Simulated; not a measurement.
# Mg-Sc-Sc-Mg stack of (100) layers: electron–phonon coupling and resistivity, part 2 of 3

How good a conductor is Mg-Sc-Sc-Mg stack of (100) layers when only phonons scatter, and how much computing does the answer need?

DFT PBEsol, scalar-relativistic, plane waves, PAW; PAW set soft_1.

So far: The starting structure; Relaxation.

### 3. Tight relaxation

Phonons are second derivatives about the minimum, so the remaining forces must be small: the thresholds are tightened.

Contents of input.yaml:

```yaml
crystal:
  lattice:
    - [3.1871946719, 0.0, 0.0]
    - [0.0, 3.1871946719, 0.0]
    - [0.0, 0.0, 37.7304621109]
  atoms:
    - { symbol: Mg, position: [0.0, 0.0, 0.1501387459] }
    - { symbol: Sc, position: [0.5, 0.5, 0.2088170168] }
    - { symbol: Sc, position: [0.0, 0.0, 0.2673295501] }
    - { symbol: Mg, position: [0.5, 0.5, 0.326007821] }
  periodic: [true, true, false]
kpoints:
  mp_grid: { grid: [8, 8, 1] }
hamiltonian:
  xc: pbesol
  pseudopotentials: { kind: paw, paw: { folder: soft_1 }, xc_functional: pbe }
scf:
  occupations: { method: methfessel_paxton, width: 0.2 }
output:
  forces: true
  stress: true
  eigenvalues: true
relax:
  adjacent_minimum: "off"
  f_tol: 0.001
  max_steps: 60
  cell: { stress_2d_tol: 0.002 }
```

The run is started by

```console
$ dft run input.yaml --threads 4 --pin off --max-ram 12288MiB --backend cpu --events-out ev --progress --plain --runs-dir out
```

Numbers of over 12 decimals in the logs are rounded to 6 here.

The log of the run:

```text
[the first part of the log is left out]
  E_aug_tail   = -0.000221  (compensation charges beyond the density's cutoff)
  E_ewald      = 48821.621875
  E_core_change = 0.375775  (= ΣΔE_core)
  E_smearing   = -0.011121  (= −TS)
  E_closure    = 0.000000  (closes the sum)
  Σ components = -8046.048814   (vs F -8046.048814, Δ=0.00e0)
--- Forces (eV/Å), atoms counted from 1 ---
  atom   1  Mg     0.00000000     0.00000000     0.00005380
  atom   2  Sc     0.00000000     0.00000000    -0.00006682
[...]
0.000000      -0.000480       0.000000
        0.000000       0.000000       0.000000
  P = ½ c Tr σ = -0.0005 N/m
--- Band table (eV; the first three rows and the last of 15) ---
[...]
--- Relaxed structure (5 steps of the walk, 5 accepted, 2 SCFs on fresh bases) ---
[...]
cell:  # Å, volume = 383.1690 Å³
    - [3.186758, 0, 0.0]
    - [0, 3.186758, 0.0]
    - [0.0, 0.0, 37.7304621109]
  atoms:
    - { symbol: Mg, position: [0, 0, 0.150022] }
    - { symbol: Sc, position: [0.5, 0.5, 0.208665] }
    - { symbol: Sc, position: [0, 0, 0.267482] }
    - { symbol: Mg, position: [0.5, 0.5, 0.326125] }
```

Wall time 18 s (4 threads of Arm Neoverse V2, shared host); peak memory 0.76 GiB.

The steps of the relaxation:

```csv
step,energy less that of the first step (eV),largest force component (eV/Å),volume (Å³)
1,0.0000,0.0340,383.27
2,0.0000,0.0288,383.23
3,-0.0002,0.0007,383.21
4,-0.0002,0.0001,383.19
5,-0.0002,0.0001,383.19
6,-0.0002,0.0001,383.17
7,-0.0002,0.0001,383.17
```

The log counts 2 steps on a newly chosen plane-wave basis, not all of them marked here; energy and pressure can jump at such steps.

| cell as run | before | after | change |
| --- | --- | --- | --- |
| a (Å) | 3.187 | 3.187 | -0.0 % |
| b (Å) | 3.187 | 3.187 | -0.0 % |

Final coordinates:

```cif
data_structure
_symmetry_space_group_name_H-M 'P 1'
_symmetry_Int_Tables_number 1
_cell_length_a 3.1868
_cell_length_b 3.1868
_cell_length_c 37.7305
_cell_angle_alpha 90.000
_cell_angle_beta 90.000
_cell_angle_gamma 90.000
_cell_volume 383.17
loop_
_atom_site_label
_atom_site_type_symbol
_atom_site_fract_x
_atom_site_fract_y
_atom_site_fract_z
_atom_site_occupancy
Mg1 Mg 0.00000 0.00000 0.15002 1
Sc2 Sc 0.50000 0.50000 0.20866 1
Sc3 Sc 0.00000 0.00000 0.26748 1
Mg4 Mg 0.50000 0.50000 0.32612 1
```

### 4. Phonons by linear response: q 2×2×1, k 6×6×1

Couplings are defined for a stable lattice alone, so phonons come first.

input.yaml, the sections that differ from step 3:

```yaml
crystal:
  lattice:
    - [3.1867580961, 0.0, 0.0]
    - [0.0, 3.1867580961, 0.0]
    - [0.0, 0.0, 37.7304621109]
  atoms:
    - { symbol: Mg, position: [0.0, 0.0, 0.1500216829] }
    - { symbol: Sc, position: [0.5, 0.5, 0.2086648112] }
    - { symbol: Sc, position: [0.0, 0.0, 0.2674817557] }
    - { symbol: Mg, position: [0.5, 0.5, 0.326124884] }
  periodic: [true, true, false]
kpoints:
  mp_grid: { grid: [6, 6, 1] }
output:
  eigenvalues: true
phonons:
  method: dfpt
  qmesh: [2, 2, 1]
  temperatures: { t_max: 1000, t_step: 50 }
  qpath:
    path: [[0.0, 0.0, 0.0], [0.0, 0.5, 0.0], [0.5, 0.5, 0.0], [0.0, 0.0, 0.0]]
    npoints: 10
# hamiltonian, scf: as in step 3
# relax: removed
```

The log of the run:

```text
Warning: crystal.symmetry: narrowed to the stabiliser of the run's FFT grids — unitary ops 16 → 8. A phonons.method: dfpt run fills in the rows of the dynamical matrix that it does not solve by its symmetry operations, which is exact only for operations that map its FFT grids onto themselves: filled in by any other, the frequencies could depend on the order in which like atoms are typed, or, by more than the grids' own error, on where the crystal sits among the grids' points. Excluded: 8 operations. The run can therefore solve more perturbations, solve them on more k-points, or both, and cost more. [rest of the remark cut]
[...]
Crystal: 4 atoms, lattice volume = 383.169 Å³
Basis set: ecut = 420 eV, 7527 PW (Γ), exchange–correlation on 48×48×512 points (8 copies of the dense FFT grid, shifted against one another)
Bands: 26, of which v1, the nominal top of the filled ones, is band 21 counted from 1 (20 counted from 0)
Symmetry: 16 space group operations
k-points: 10 of 36 (irreducible under 8 space group operations)
[...]
SCF iter   1: F=—  HF=-8049.233220 eV  |F-HF|=—  |Δ(HF+E_count)|=         —  Δρ=2.00e-2  dr2=3.11e1  ethr=3.10e-3  ⟨swp⟩=9.8  Hψ=1608  notcnv=0
[...]
SCF iter   2: F=—  HF=-8048.918096 eV  |F-HF|=—  |Δ(HF+E_count)|=   3.15e-1  S|Δr|=    0.00e0  Δρ=2.85e-2  dr2=9.71e1  ethr=3.10e-3  ⟨swp⟩=9.0  Hψ=2704  notcnv=0  recentre
automatic band count: the SCF goes on with 31 bands, as 26 were too few: they end inside the smearing window of the response
SCF iter   3: F=—  HF=-8046.681745 eV  |F-HF|=—  |Δ(HF+E_count)|=    2.24e0  S|Δr|=    0.00e0  Δρ=1.14e-2  dr2=9.28e0  ethr=3.10e-3  ⟨swp⟩=5.3  Hψ=845  notcnv=0  defer=16
[...]
SCF iter  15: F=-8046.043365 eV  HF=-8046.043365 eV  |F-HF|=4.24e-10  |Δ(HF+E_count)|=  9.66e-10  S|Δr|=    0.00e0  Δρ=3.01e-8  dr2=3.80e-12  ethr=1.00e-12  ⟨swp⟩=22.7  Hψ=2652  notcnv=0
SCF 1 converged in 15 iterations: F = -8046.043365 eV  dr2 = 3.80e-12
[...]
phonons: the bands overlap, so this run is a metal and interpolates without the dipole-dipole term. If the crystal is really an insulator or semiconductor, its LO-TO splitting is missing
NSCF: frozen V_eff on 10 k-points
[...]
DFPT response loops at q = (0, 0, 0) (fractional): preconditioner auto → none (partly filled bands, converged f_vac=0.707); β = 0.50; Broyden in place of MSR1
[...]
SCF converged after 15 iterations
Stability not checked: this state was not tested for a lower state beside it, because cold or Methfessel-Paxton smearing, or corrected tetrahedra, fill the levels in a way that the test cannot read (fill_not_monotonic; see scf.lower_state_search)
Free energy (F): -8046.043365 eV
[...]
Internal energy: -8046.041176 eV  (E = F + TS)
E sigma→0 (E₀):  -8046.042818 eV
Entropy (-TS):   -0.002189 eV (-0.547 meV/atom)
Fermi energy:    -3.153734 eV
[...]
--- Band table (eV; the first three rows and the last of 10) ---
  k-point 0: bands = [... 17 lower, -8.1011, -6.1642, -4.9894, -3.4292, -2.6784, -2.5901, -2.2381, -1.0471 (-1.0471°), ... 6 higher]
  k-point 1: bands = [... 17 lower, -7.7125, -5.7779, -4.5862, -3.2909, -2.5824, -2.4905, -2.0797, -1.3492 (-1.3492°), ... 6 higher]
  k-point 2: bands = [... 17 lower, -6.6149, -4.8603, -3.6463, -3.4461, -3.1284, -2.4646, -1.7519, -1.6447, ... 6 higher]
  k-point 9: bands = [... 17 lower, -4.4758, -3.5302, -3.5302, -2.6726, -2.6726, -1.5585, -1.5585, -1.2380, ... 6 higher]
  ° read free of the cell's end (the report's vacuum.weakly_bound_levels)
--- Phonons (Γ-DFPT): 8 representative perturbations + reference (Σ response iterations 42) ---
  ASR residual: 3.929e-5 → 0.000e0 eV/Å²; symmetrization residual: 1.854e-5 eV/Å²
  The last average, over the group as it would stand without the narrowing to the FFT grids, took up to 4.598e-6 eV/Å² of the zone centre's force constants
  ASR residual per site (eV/Å²): 3.41e-5 2.08e-5 1.23e-5 3.93e-5
  Γ frequencies (cm⁻¹): 0.00 0.00 0.00 101.23 101.23 128.68 155.34 155.34 193.10 200.50 200.50 232.17
--- Phonons (arbitrary-q DFPT): 3 irreducible q on the 2×2×1 mesh ---
  q = [0.0000, 0.0000, 0.0000] (star 1, of the zone-centre solve; hermiticity 7.72e-6, symmetrization 7.10e-13, taken by the last average 9.57e-7): -0.00 0.00 0.00 101.23 101.23 128.68 155.34 155.34 193.10 200.50 200.50 232.17
  q = [0.0000, -0.5000, 0.0000] (star 2, 12 solved perturbations on 16 of 36 k-point pairs; hermiticity 1.13e-6, symmetrization 3.22e-9, taken by the last average 6.83e-7): 108.14 108.14 128.69 128.69 129.00 129.00 163.20 163.20 228.39 228.39 234.98 234.98
  q = [-0.5000, -0.5000, 0.0000] (star 1, 8 solved perturbations in 104 linear systems a pass and spin channel, the states on 16 of 36 k-point pairs; hermiticity 1.78e-6, symmetrization 3.17e-9, taken by the last average 6.06e-7): 158.95 158.95 187.99 187.99 197.24 197.24 199.34 199.34 224.97 224.97 225.38 225.38
  sum rule: each row above includes the acoustic sum rule's correction from the zone centre's row sums; it moved no ω² by more than (0.66 cm⁻¹)²
  mesh force constants: q→R imaginary residual 8.70e-18; ASR residual 3.929e-5 → 0.000e0 eV/Å²; symmetrization residual 1.776e-15 eV/Å²
  interpolated dispersion: 31 rows × 12 modes
  density of states and harmonic sums: on the 20×20×1 q-mesh, interpolated from the force constants of a 2×2×1 supercell (no non-analytic term)
  largest difference from the sums on the solved wave vectors: F 1.44e-1 eV, S 2.08e-4 and C_V 6.40e-5 eV/K
  zero-point energy: 0.124761 eV/cell   skipped modes (ω ≤ 0): 3   left out of the sums: 6.25e-4 of the cell's modes: C_V's classical limit lies that fraction below 3 k_B per atom; for a crystal, a wire or a layer, F and S can be off by more, and a phonons.interpolated_qmesh denser along its periods is the remedy for the sampling
```

Wall time 2.6 min (4 threads); peak memory 1.4 GiB; 9.9 min of CPU time.

Reading the cycles: dr2 is the Hartree energy of the density residual (eV), the measure of convergence; HF is the Harris–Foulkes estimate of the energy, which meets the free energy F at convergence.

Numbers from this step:

* zero point energy: 0.1248 eV/cell
* share of imaginary modes: 0
* highest frequency on the path or at a solved wavevector: 240.1 cm⁻¹

Solved on the 2×2×1 mesh alone; all other wavevectors are interpolated. Phonon branches along the path, in cm⁻¹:

```csv
point,branch 1,branch 2,branch 3,branch 4,branch 9,branch 10,branch 11,branch 12
Γ,0,0,0,101,193,200,200,232
X,108,108,129,129,228,228,235,235
M,159,159,188,188,225,225,225,225
Γ,0,0,0,101,193,200,200,232
```

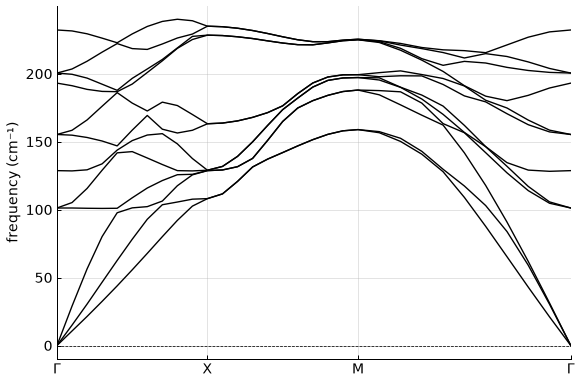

Phonon branches along the path.

Among the solved wavevectors the lowest mode, translations apart, is 101 cm⁻¹, so these are real on this k mesh.

### 5. Coupling and resistivity: q 2×2×1, k 6×6×1, scattering 8×8×1

The cheapest meshes give a first estimate and the cost of a run.

input.yaml, as its differences from that of step 4:

```diff
@@ -27 +27,6 @@
     npoints: 10
+  electrical_resistivity:
+    mesh: [8, 8, 1]
+    temperatures: [20.0, 50.0, 77.0, 100.0, 150.0, 200.0, 300.0, 400.0, 600.0, 800.0]
+  superconductivity: { mesh: [8, 8, 1], eliashberg_equations: false }
+  electron_occupations: "off"
```

The log of the run:

```text
[...]
Crystal: 4 atoms, lattice volume = 383.169 Å³
Basis set: ecut = 420 eV, 7527 PW (Γ), exchange–correlation on 48×48×512 points (8 copies of the dense FFT grid, shifted against one another)
Bands: 26, of which v1, the nominal top of the filled ones, is band 21 counted from 1 (20 counted from 0)
Symmetry: 16 space group operations
k-points: 10 of 36 (irreducible under 8 space group operations)
[...]
SCF iter   1: F=—  HF=-8049.233220 eV  |F-HF|=—  |Δ(HF+E_count)|=         —  Δρ=2.00e-2  dr2=3.11e1  ethr=3.10e-3  ⟨swp⟩=9.8  Hψ=1608  notcnv=0
[...]
SCF iter  15: F=-8046.043365 eV  HF=-8046.043365 eV  |F-HF|=4.24e-10  |Δ(HF+E_count)|=  9.66e-10  S|Δr|=    0.00e0  Δρ=3.01e-8  dr2=3.80e-12  ethr=1.00e-12  ⟨swp⟩=22.7  Hψ=2652  notcnv=0
SCF 1 converged in 15 iterations: F = -8046.043365 eV  dr2 = 3.80e-12
[...]
Bands: 31, of which v1, the nominal top of the filled ones, is band 21 counted from 1 (20 counted from 0)
k-points: 10 of 36
SCF iter   1: F=—  HF=-8049.231906 eV  |F-HF|=—  |Δ(HF+E_count)|=         —  Δρ=1.99e-2  dr2=3.10e1  ethr=3.10e-3  ⟨swp⟩=12.4  Hψ=2113  notcnv=0
[...]
SCF iter  15: F=-8046.043365 eV  HF=-8046.043365 eV  |F-HF|=3.63e-10  |Δ(HF+E_count)|=   3.03e-9  S|Δr|=    0.00e0  Δρ=2.64e-8  dr2=1.53e-12  ethr=1.00e-12  ⟨swp⟩=3.3  Hψ=647  notcnv=0
SCF 2 converged in 15 iterations: F = -8046.043365 eV  dr2 = 1.53e-12
[...]
SCF converged after 15 iterations
[...]
Free energy (F): -8046.043365 eV
[...]
Internal energy: -8046.041176 eV  (E = F + TS)
E sigma→0 (E₀):  -8046.042818 eV
Entropy (-TS):   -0.002189 eV (-0.547 meV/atom)
Fermi energy:    -3.153734 eV
[...]
--- Band table (eV; the first three rows and the last of 10) ---
  k-point 0: bands = [... 17 lower, -8.1011, -6.1642, -4.9894, -3.4292, -2.6784, -2.5901, -2.2381, -1.0471 (-1.0471°), ... 6 higher]
  k-point 1: bands = [... 17 lower, -7.7125, -5.7779, -4.5862, -3.2909, -2.5824, -2.4905, -2.0797, -1.3492 (-1.3492°), ... 6 higher]
  k-point 2: bands = [... 17 lower, -6.6149, -4.8603, -3.6463, -3.4461, -3.1284, -2.4646, -1.7519, -1.6447, ... 6 higher]
  k-point 9: bands = [... 17 lower, -4.4758, -3.5302, -3.5302, -2.6726, -2.6726, -1.5585, -1.5585, -1.2380, ... 6 higher]
  ° read free of the cell's end (the report's vacuum.weakly_bound_levels)
[...]
ASR residual: 2.591e-5 → 0.000e0 eV/Å²; symmetrization residual: 1.895e-7 eV/Å²
[...]
ASR residual per site (eV/Å²): 1.80e-5 2.53e-5 2.59e-5 1.81e-5
[...]
--- Phonons (arbitrary-q DFPT): 3 irreducible q on the 2×2×1 mesh ---
[...]
interpolated dispersion: 31 rows × 12 modes
[...]
--- Electrical resistivity: potentials and phonons of a 2×2×1 supercell ---
  scattering by harmonic phonons alone, with no dipole-dipole term; scattering by other electrons, impurities, surfaces and spin disorder is left out, and so is spin–orbit coupling
  the resistivity is that of a variational response, whose dependence on the energy is improved iteratively
  tensors lie in the sheet's plane, the Hall coefficient along its normal; that, the resistivity and the plasma energy are of the whole cell, vacuum included; the cell is 37.730 Å high
  at the Fermi level of each mesh (of a tensor half of its trace):
           mesh   spin    states/(eV spin)  plasma energy (eV)         λ      λ_tr    ħω_log (meV)
          8×8×1                     2.4885              2.3890    0.4504    0.4467          18.249
          4×4×1                     1.4592              1.0133    0.2297    0.2133          17.991
  resistivity on the deck's mesh, µΩ·cm:
     T (K)       trace/2  mesh converged            xx            yy            zz    lowest order   relaxation time
     20.00     1.3451e-1              no     1.3451e-1     1.3451e-1      0.0000e0       2.9846e-1         1.5990e-1
     50.00      3.6068e0              no      3.6068e0      3.6068e0      0.0000e0        4.7991e0          3.3974e0
     77.00      1.1347e1              no      1.1347e1      1.1347e1      0.0000e0        1.3031e1          1.0676e1
    100.00      1.9465e1              no      1.9465e1      1.9465e1      0.0000e0        2.1119e1          1.8501e1
    150.00      3.7538e1              no      3.7538e1      3.7538e1      0.0000e0        3.9018e1          3.6191e1
    200.00      5.5062e1              no      5.5062e1      5.5062e1      0.0000e0        5.6722e1          5.3397e1
    300.00      8.9457e1              no      8.9457e1      8.9457e1      0.0000e0        9.2289e1          8.7073e1
    400.00      1.2396e2              no      1.2396e2      1.2396e2      0.0000e0        1.2874e2          1.2072e2
    600.00      1.9386e2              no      1.9386e2      1.9386e2      0.0000e0        2.0466e2          1.8851e2
    800.00      2.6454e2              no      2.6454e2      2.6454e2      0.0000e0        2.8422e2          2.5686e2
  sheet resistance at 20 K: 0.3565 Ω
  mean free path at 20 K (of a tensor half of its trace): 3810 nm by what each carries, 2429 by the Fermi surface alone
  Hall coefficient in a weak field at 20 K (along the normal): 7.359e-11 m³/C (how far it moves between the two finest meshes is not known); by each state's relaxation time: -4.879e-10 m³/C; by a constant relaxation time: -4.288e-10 m³/C
  sheet resistance at 50 K: 9.559 Ω
[...]
sheet resistance at 77 K: 30.07 Ω
[...]
sheet resistance at 100 K: 51.59 Ω
[...]
sheet resistance at 150 K: 99.49 Ω
[...]
sheet resistance at 200 K: 145.9 Ω
[...]
sheet resistance at 300 K: 237.1 Ω
[...]
sheet resistance at 400 K: 328.5 Ω
[...]
sheet resistance at 600 K: 513.8 Ω
[...]
sheet resistance at 800 K: 701.1 Ω
[...]
the resistivity times a path that all electrons share, by the Fermi surface of the deck's mesh alone (half of the trace): 3.268e-15 Ω·m²
  not converged in the mesh (λ; λ_tr; the resistivity at 20 K by 26.30 %; the resistivity at 50 K by 119.13 %; the resistivity at 77 K by 141.56 %; the resistivity at 100 K by 149.10 %; the resistivity at 150 K by 156.64 %; the resistivity at 200 K by 160.15 %; the resistivity at 300 K by 163.61 %; the resistivity at 400 K by 165.99 %; the resistivity at 600 K by 171.28 %; the resistivity at 800 K by 176.51 %): betwe [...]
  vibrations of 4 cells: unjudged by the run; compare a larger repeat
  the changes of the potential over all sites missed a rigid shift's by 0.90 % (the site terms' by 0.00 %)
  between the force constants' wavevectors the phonons are obtained by Fourier interpolation alone: phonons.electron_occupations is off
--- Superconductivity: potentials and phonons of a 2×2×1 supercell ---
  pairing by harmonic phonons, in the closed forms alone; spin fluctuations are left out, and so is spin–orbit coupling
           mesh         λ    ħω_log (meV)  μ* declared at (meV)
          8×8×1    0.4504          18.249               20.726
          4×4×1    0.2297          17.991               19.984
  λ by the species' shares of the modes' patterns: Mg 0.1986, Sc 0.2518
  transition temperature on the deck's mesh (K), isotropic and anisotropic, restricted to the Fermi surface (FSR) and over the full bandwidth (FBW), and the last with the density of states resolved in a narrower window:
        μ*   McMillan   Allen–Dynes      iso. FSR      iso. FBW    aniso. FSR    aniso. FBW  narrow window
      0.08      2.315         2.361             -             -             -             -              -
      0.10      1.641         1.671             -             -             -             -              -
      0.12      1.097         1.115             -             -             -             -              -
      0.13      0.872         0.886             -             -             -             -              -
      0.14      0.679         0.690             -             -             -             -              -
      0.16      0.381         0.386             -             -             -             -              -
      0.20      0.076         0.077             -             -             -             -              -
  not judged without the Eliashberg equations: between neighbouring meshes, the two finest first, λ moves by 49.00 %
  vibrations of 4 cells: unjudged by the run; compare a larger repeat
[...]
```

Run time: 2.7 min. Hardware: 4 threads; peak memory 2.6 GiB.

This step gave:

```
cell height                          : 37.73 Å
sheet resistance 300K                : 237.1 Ω/square, mean in the plane
resistivity at 300 K                 : 89.46 μΩ cm, mean of the axes, of the whole cell with its vacuum
coupling constant λ                  : 0.4504
density of states at the Fermi level : 2.489 states/eV a spin and cell
log mean phonon energy ħω_log        : 18.25 meV
transport coupling constant λ_tr     : 0.4467, 0.4467, 0 (xx, yy, zz)
Drude plasma energy                  : 2.389, 2.389, 0 eV (xx, yy, zz), of the whole cell with its vacuum
second-moment phonon energy ħω₂      : 20.73 meV
```

The Eliashberg function α²F has structure finer than the step of the table below, so its rows give means over 2 meV, whole bins alone (the curve runs from 0.116 to 29.6 meV). Peaks (meV: height): α²F 18.9: 0.361, 22.2: 0.488, 27.7: 0.536; α²F tr 18.9: 0.312, 22.2: 0.469, 22.9: 0.391, 24.5: 0.322, 28.2: 0.483.

Table of Eliashberg function α²F by phonon energy; means over each step:

```csv
phonon energy (meV),α²F,α²F tr
2,0.00160,7.8e-4
4,0.00783,0.00501
6,0.0146,0.0215
8,0.0232,0.0456
10,0.0363,0.0631
12,0.0428,0.0602
14,0.0987,0.108
16,0.192,0.176
18,0.245,0.198
20,0.243,0.209
22,0.336,0.329
24,0.290,0.276
26,0.237,0.236
28,0.412,0.358
```

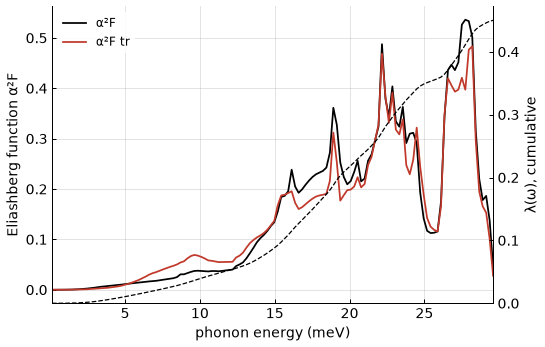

Eliashberg function α²F against phonon energy. The dashed line is the running λ.

By its own test the run is not converged in the mesh. λ = 0.450 and 237 Ω per square at 300 K. The run's own test puts 164 % between its two finest meshes on the component of the resistivity at 300 K that moves most, so it is not converged. By the run's own test λ moves by 49 % between its two finest scattering meshes.

(Part 2 of 3 ends here.)

[Logs are printed without paths, hosts, clocks, repeated set-up lines and the standing remarks that a program may print on its own settings, such as how far it seeks lower states.]

[Hosts, paths, dates, database ids (printed as entryN), source tags and the programs' standing remarks are cut or masked in the printed files.]
